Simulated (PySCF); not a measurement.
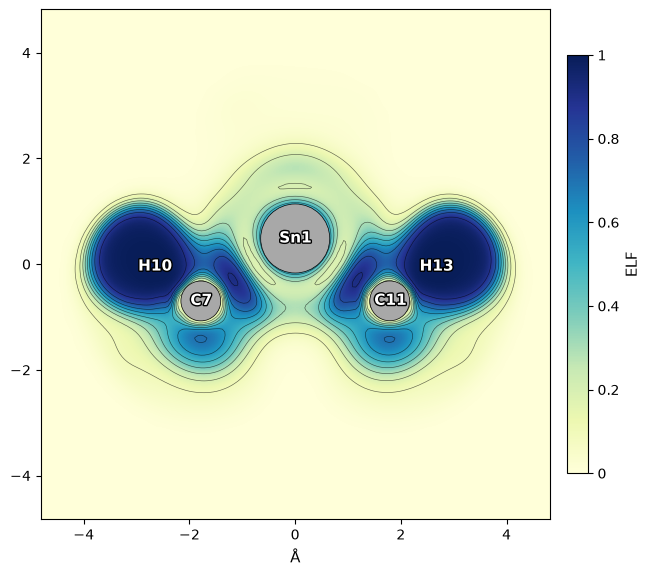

The picture shows: C3H9ClSn (SnClMe3). Electron localisation function on the plane of atoms C7, Sn1 and C11. Grey discs cover the atomic cores.

Geometry: PBE0-D3(BJ)/def2-SVP; core potentials replace the inner electrons of Sn.

These are results of B3LYP/def2-SVPD, SCF density, gas phase, scalar-relativistic core potentials on the heavy atoms (PySCF), not measurements.

```xyz
14

Sn    0.0062   -0.0070    0.3840
Cl    0.0230    0.0076    2.7624
C     2.0651   -0.0106   -0.2108
H     2.5767    0.8546    0.2327
H     2.1363    0.0520   -1.3068
H     2.5554   -0.9326    0.1298
C    -1.0224    1.7849   -0.1794
H    -2.0518    1.7576    0.2034
H    -1.0480    1.8807   -1.2748
H    -0.5062    2.6571    0.2449
C    -1.0490   -1.7892   -0.1647
H    -2.0776   -1.7404    0.2182
H    -0.5494   -2.6683    0.2642
H    -1.0778   -1.8901   -1.2598
```

Describe what can be read from this map.

The section cuts through Sn, C and H sites.
C–Sn (2.14 Å): the ELF peaks at about 0.90 in the valence shell of C, 0.7 Å from its nucleus, and drops to about 0.15 between the two atoms.
C–H (1.10 Å): the ELF climbs to about 1 towards the hydrogen, as it does in any bond to H: an ordinary covalent bond to hydrogen.

Run time: the TDDFT B3LYP/def2-SVPD run behind this (14 atoms in its input) took 4.1 min of wall time on one thread of AMD EPYC, with a peak memory of 0.96 GiB. The host was shared with other jobs, which can slow a run.
